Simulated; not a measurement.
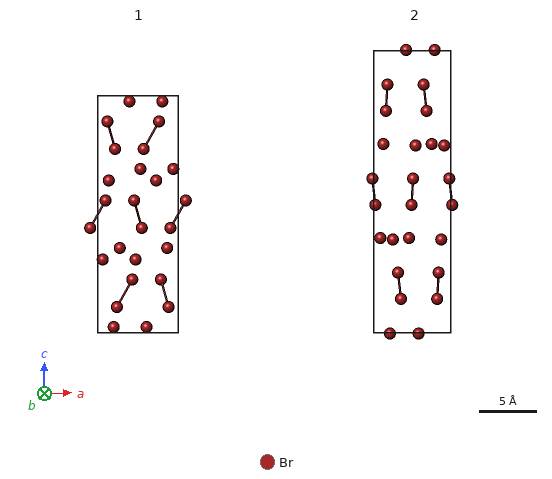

Two geometries of solid Br (built on the alpha-boron_166 type) (coarse preliminary run), drawn at one scale. One is the start of a relaxation, the other its converged end. A ball-and-stick model of the conventional cell (3 times the calculation's cell), seen along the b axis. Lengths and directions refer to the drawn axes.

Method: DFT PBEsol, scalar-relativistic, plane waves, PAW. (plane-wave cutoff 420 eV; k-point mesh 3 × 3 × 3; occupations gaussian; smearing width 0.1 eV; no spin polarisation; cell and atoms relaxed; force threshold 0.04 eV/Å; at most 70 steps)

Q: Which one is relaxed?

A: Structure 2 is the relaxed one. Case: alpha-boron type (R-3m, No. 166). Over 9 accepted moves (10 points after the start) the energy falls by 5.845 eV per cell of the calculation. The largest force component goes from 1.2 to 0.02 eV/Å. The pressure goes from 1.87 to 0.14 GPa. The SCF was repeated once at an unchanged geometry on a basis and grid sized afresh for the cell, which shifted the energy by 34.4 meV per cell of the calculation at most. The largest moves relative to the cell, 0.83 Å, are those of Br atoms. The volume changes by +9.2 %, with a = b 8.183 → 7.839 Å (−4.2 %), c 20.932 → 24.901 Å (+19.0 %). Among the contacts that change: Br–Br 2.918 → 4.147 Å, Br–Br 3.007 → 4.041 Å, Br–Br 2.780 → 2.341 Å, Br–Br 3.350 → 2.913 Å. The space group stays R-3m (No. 166). The run took roughly 110 core-seconds on a shared host.
